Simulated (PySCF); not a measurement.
C3H9ClOSi3

```xyz
17

C    -2.9736   -0.2518    0.2855
C    -1.6489   -0.3297    0.3608
Si   -0.6145   -1.5419   -0.6733
O     0.9176   -1.0794   -0.3402
Si    1.4693    0.0404    0.7299
C     2.6261    1.1872   -0.2483
Cl    2.6042   -1.0020    2.0481
Si   -0.5843    0.7726    1.5010
H    -3.5533   -0.8841   -0.3719
H    -3.5469    0.4480    0.8758
H    -0.7417   -2.9265   -0.2273
H    -0.7692   -1.3551   -2.1125
H     3.3984    0.6178   -0.7596
H     3.1193    1.8932    0.4123
H     2.0830    1.7536   -0.9982
H    -0.8853    2.1909    1.2529
H    -0.9071    0.4789    2.9045
```

Geometry: GFN2-xTB.

Computed with PBE0/pcSseg-1, SCF density, gas phase, non-relativistic (PySCF).

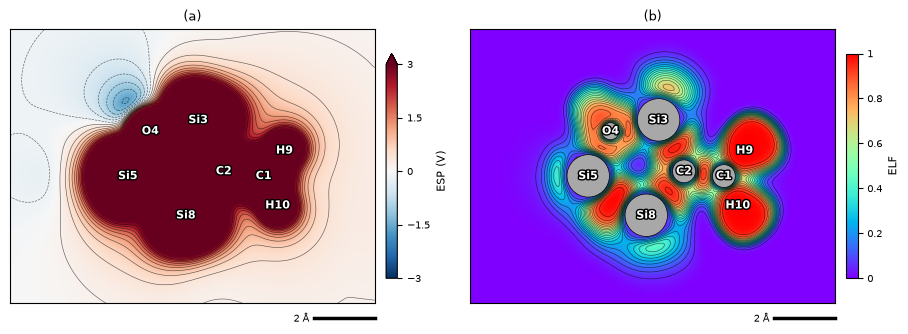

Figure 1. (a) electrostatic potential; (b) electron localisation function on the plane of atoms C2, Si8 and Si5. Grey discs cover the atomic cores in the ELF map.

**Read the bonding off the picture.**

The plane passes through C, Si, O and H nuclei.
C–C (1.33 Å): the ELF peaks at about 0.95 between the atoms; a short, multiple covalent bond.
Si–O (1.63 Å): the ELF peaks at about 0.85 between the atoms; a shared but strongly polarised pair.
C–Si (1.90 Å): the ELF peaks at about 0.95 between the atoms: a covalent bond.
Si–Si (2.31 Å): the ELF peaks at about 1 between the atoms, as expected for a covalent bond.
C–H (1.08 Å): the ELF climbs to about 1 towards the hydrogen, as it does in any bond to H; an ordinary covalent bond to hydrogen.
The ELF also peaks beside O4, away from the bonds: lone-pair regions.
In this plane, outside the dense part of the molecule, the potential is most negative (−1.6 V) near O4.

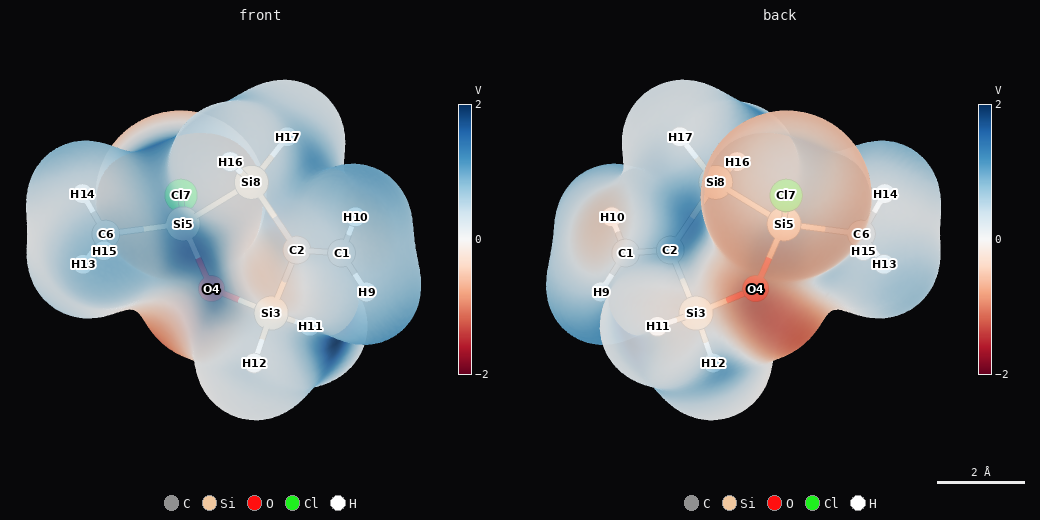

Figure 2. The molecular electrostatic potential painted on the density surface at 0.002 e/bohr³, seen from the front and from behind; red is negative and blue positive.

**Which sites attract a positive test charge, and which a negative one?**

A positive charge is drawn to the negative regions and a negative charge to the positive ones. The most negative region (about −1.2 V) lies over O4, the most positive (about +1.8 V) over Si3. O4 is a likely acceptor of a hydrogen bond.

**How polar is the molecule by this calculation?**

Its dipole moment is 2.60 D.

Cost: the PBE0/pcSseg-1 NMR shielding run behind this (17 atoms in its input) took 64 s (wall time) on one thread of Intel Xeon, with a peak memory of 0.97 GiB. The host was shared with other jobs, which can slow a run.
